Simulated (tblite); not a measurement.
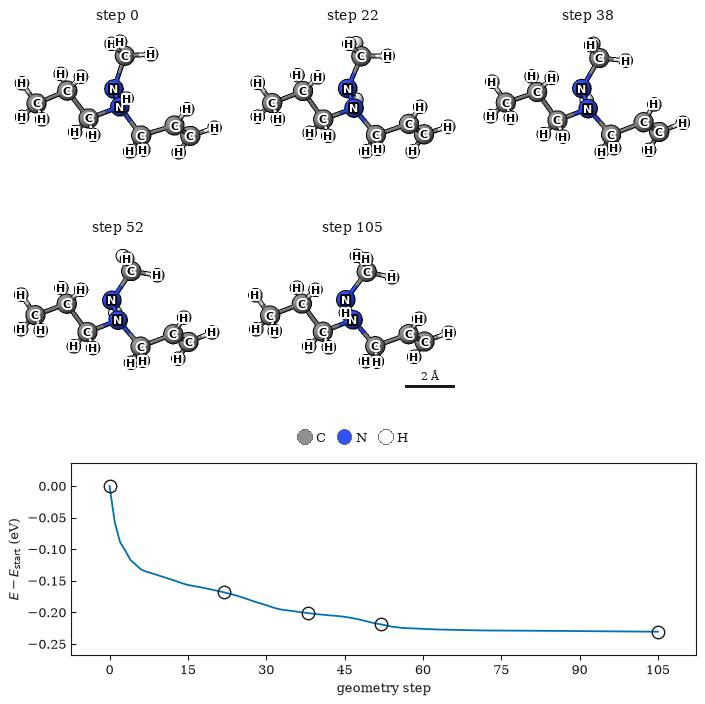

Frames of a relaxation of C$_{7}$H$_{16}$N$_{2}$, marked on the history of the run. The picture is a ball-and-stick view, seen at a tilt.

Method: GFN2-xTB geometry optimisation, gas phase (tblite 0.8.0). 

### What happens along the run?

The atom that moves furthest after the best rigid fit is an H atom (0.82 Å). By element the largest moves are H 0.82 Å, C 0.35 Å, N 0.23 Å. Some distances before and after: N–N 1.463 → 1.415 Å, C–N 1.500 → 1.460 Å, C–C 1.351 → 1.321 Å, C–N 1.482 → 1.457 Å. Bond angles that change, for instance: N–N–C 108.3° → 113.3°, N–C–H 111.2° → 107.8°, C–N–C 108.6° → 111.8°. Among other motions, groups turn about N–N by about 30°. After 105 geometry steps the energy has fallen by 0.230 eV. From step 0 to 22: an H atom moves most (0.22 Å), energy −0.168 eV. From step 22 to 38: an H atom moves most (0.29 Å), energy −0.033 eV. From step 38 to 52: an H atom moves most (0.27 Å), energy −0.018 eV. From step 52 to 105: an H atom moves most (0.20 Å), energy −0.011 eV.

Time and hardware: the GFN2-xTB geometry optimisation behind this (25 atoms in its input) took 0.87 s (wall time) on one thread of Arm Neoverse V1, with a peak memory of 0.18 GiB. The host was shared with other jobs, which can slow a run.
